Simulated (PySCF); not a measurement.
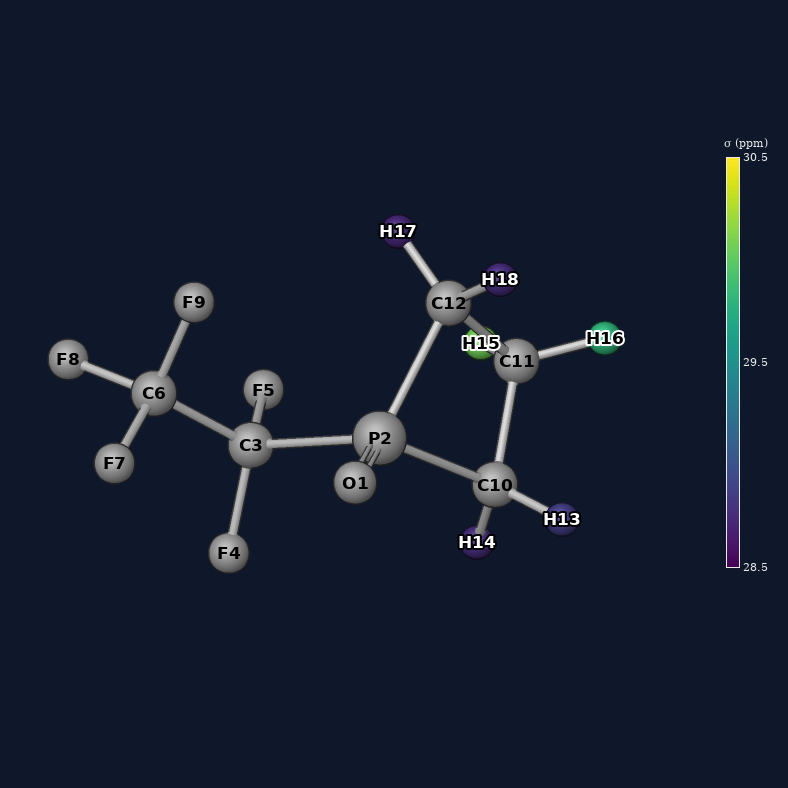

Atoms are coloured by their isotropic NMR shieldings (H only, the others grey). The computed structure is the end point of a GFN2-xTB optimisation. No frequency run is at hand to confirm it as a minimum. Properties computed with GIAO PBE0/pcSseg-1 NMR shielding, non-relativistic, gas phase (PySCF 2.14.0).

Which H atom is the most shielded (lowest chemical shift)?

H15 (30.07 ppm).

Which H atom is the least shielded (highest chemical shift)?

H17 (28.73 ppm).

How wide is the range of H shifts?

1.34 ppm.

List the isotropic NMR shieldings of the H atoms.

| atom | σ (ppm) |
| --- | --- |
| H13 | 28.87 |
| H14 | 28.76 |
| H15 | 30.07 |
| H16 | 29.81 |
| H17 | 28.73 |
| H18 | 28.77 |

The geometry is semi-empirical. Around P such bond lengths and angles can be off by a tenth of an ångström or more and by several degrees, and values that hang on the shape move with them.

The PBE0/pcSseg-1 NMR shielding run behind this (18 atoms in its input) took 3.1 min on one thread (processor not recorded).
